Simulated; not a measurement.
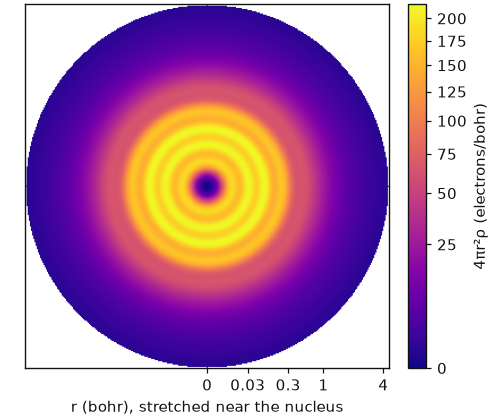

Figure 1. The radial density 4πr²ρ as a disc about the nucleus, with the radius drawn as r to the power 0.3. There are 5 maxima, at r = 0.00632, 0.0334, 0.0952, 0.228 and 0.523 bohr, parted by minima at 0.0144, 0.0584, 0.165 and 0.456 bohr, inside which lie 2.2, 10.6, 30.3 and 63.7 electrons. The outermost maximum rises little above the minimum before it. The configuration has 7 principal shells, so not every shell has a maximum of its own.

# Bh: atomic calculation

The neutral bohrium atom in the configuration [Rn] 5f14 6d4.5 7s2 7p0.5 (open shells shared over both j by 2j + 1). Computed at this level: Dirac Kohn-Sham, BLYP, spin-unpolarised, spherical densities, finite nucleus (the in-house radial solver).

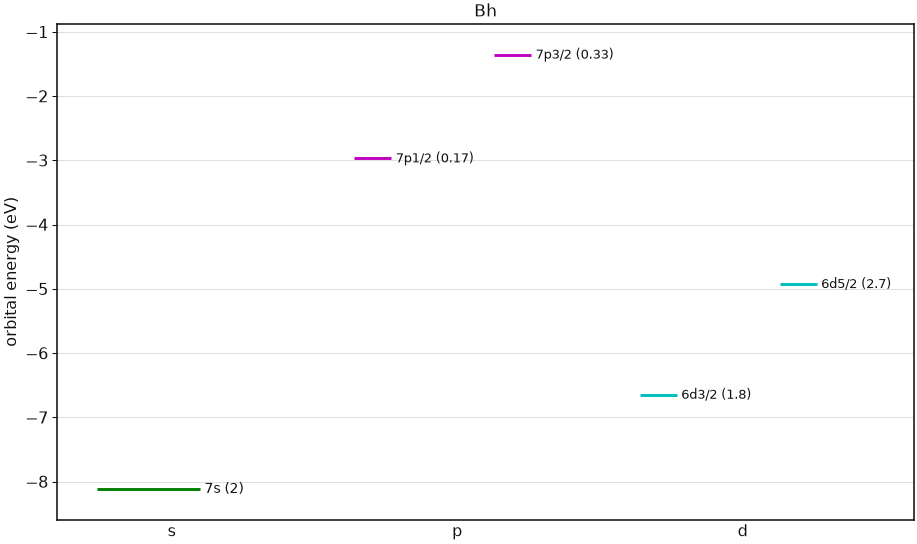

Figure 2. The outer levels are drawn by angular momentum (occupations in brackets, the lower j at the left of each column). The highest occupied level is 7p3/2 at −1.35 eV. From the top down the occupied levels run 7p3/2 (−1.35 eV), 7p1/2 (−2.97 eV), 6d5/2 (−4.92 eV), 6d3/2 (−6.65 eV), 7s (−8.12 eV). Spin-orbit splittings: 7p 1.61 eV, 6d 1.72 eV.

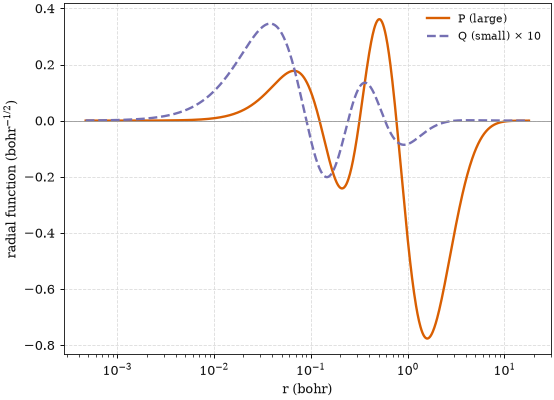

Figure 3. The large and small radial components of the 6d3/2 spinor. The spinor has κ = 2: the large component has l = 2 and 3 radial nodes (r = 0.123, 0.318 and 0.766 bohr), the small one has l = 1. The small component carries 0.015 % of the norm; ⟨r⟩ = 2.05 bohr and the eigenvalue is −6.65 eV.

These pictures come from the run below.

### The input
```
Z 107
configuration [Rn] 5f14 6d4.5 7s2 7p0.5
relativity Dirac
functional b88,lyp
spin unpolarised
j_filling average
nucleus finite rms 5.9733 fm
c 137.035999084
```

Energies in input and log are in hartree, lengths in bohr (the nuclear radius in fm).

### Output
```
1s1/2   1   2.0000       -6220.20791251
2s1/2   1   2.0000       -1236.15286704
2p1/2   1   2.0000       -1201.65243131
2p3/2   1   4.0000        -893.24396100
3s1/2   1   2.0000        -326.65136939
3p1/2   1   2.0000        -310.05046380
3p3/2   1   4.0000        -236.27482380
3d3/2   1   4.0000        -210.21990818
3d5/2   1   6.0000        -196.90239987
4s1/2   1   2.0000         -90.62366285
4p1/2   1   2.0000         -82.64429692
4p3/2   1   4.0000         -62.02249725
4d3/2   1   4.0000         -49.53422730
4d5/2   1   6.0000         -46.04757290
4f5/2   1   6.0000         -29.61077578
4f7/2   1   8.0000         -28.60571294
5s1/2   1   2.0000         -22.23638055
5p1/2   1   2.0000         -18.77550894
5p3/2   1   4.0000         -13.10160063
5d3/2   1   4.0000          -8.05070319
5d5/2   1   6.0000          -7.22905890
5f5/2   1   6.0000          -1.44556105
5f7/2   1   8.0000          -1.29538188
6s1/2   1   2.0000          -3.60859057
6p1/2   1   2.0000          -2.46566770
6p3/2   1   4.0000          -1.44706709
6d3/2   1   1.8000          -0.24429836
6d5/2   1   2.7000          -0.18098536
7s1/2   1   2.0000          -0.29824583
7p1/2   1   0.1667          -0.10909359
7p3/2   1   0.3333          -0.04976781
Etot -41794.229818693675
Ekin 56867.17346818733
Encl -113156.16436242114
Eh 15137.004441591082
Exc -642.2433660509423
err 1.6771755841420004e-09
it 15
```

### Orbitals

```
orbital  occupation  energy (eV)  ⟨r⟩ (bohr)  outer maximum (bohr)
     1s           2    −169260.5     0.01070               0.00595
     2s           2     −33637.4     0.04394                0.0378
  2p1/2           2     −32698.6     0.03454                0.0254
  2p3/2           4     −24306.4     0.04705                0.0365
     3s           2      −8888.6      0.1157                 0.108
  3p1/2           2      −8436.9      0.1074                0.0987
  3p3/2           4      −6429.4      0.1297                 0.120
  3d3/2           4      −5720.4      0.1108                0.0914
  3d5/2           6      −5358.0      0.1171                0.0968
     4s           2      −2466.0      0.2487                 0.239
  4p1/2           2      −2248.9      0.2446                 0.234
  4p3/2           4      −1687.7      0.2860                 0.274
  4d3/2           4      −1347.9      0.2780                 0.260
  4d5/2           6      −1253.0      0.2894                 0.271
  4f5/2           6     −805.750      0.2696                 0.223
  4f7/2           8     −778.401      0.2749                 0.227
     5s           2     −605.083      0.4972                 0.480
  5p1/2           2     −510.908      0.5078                 0.487
  5p3/2           4     −356.513      0.5919                 0.564
  5d3/2           4     −219.071      0.6345                 0.588
  5d5/2           6     −196.713      0.6613                 0.611
     6s           2      −98.195       1.056                 0.978
  6p1/2           2      −67.094       1.146                  1.04
  6p3/2           4      −39.377       1.401                  1.25
  5f5/2           6      −39.336      0.8216                 0.681
  5f7/2           8      −35.249      0.8439                 0.695
     7s           2       −8.116       2.840                  2.41
  6d3/2         1.8       −6.648       2.050                  1.59
  6d5/2         2.7       −4.925       2.242                  1.70
  7p1/2       0.167       −2.969       3.778                  2.99
  7p3/2       0.333       −1.354       5.239                  4.04
```

### Summary

- outcome: converged
- total energy: −41794.2298 hartree
- kinetic energy: 56867.1735 hartree
- electron–nucleus energy: −113156.1644 hartree
- Hartree energy: 15137.0044 hartree
- exchange–correlation energy: −642.243366 hartree
- radius at density 0.001 e/bohr³: 4.85 bohr
- SCF iterations: 15
- hardware: 1 CPU thread, shared host

The run behind this needed 0.25 s on one thread (processor not recorded).
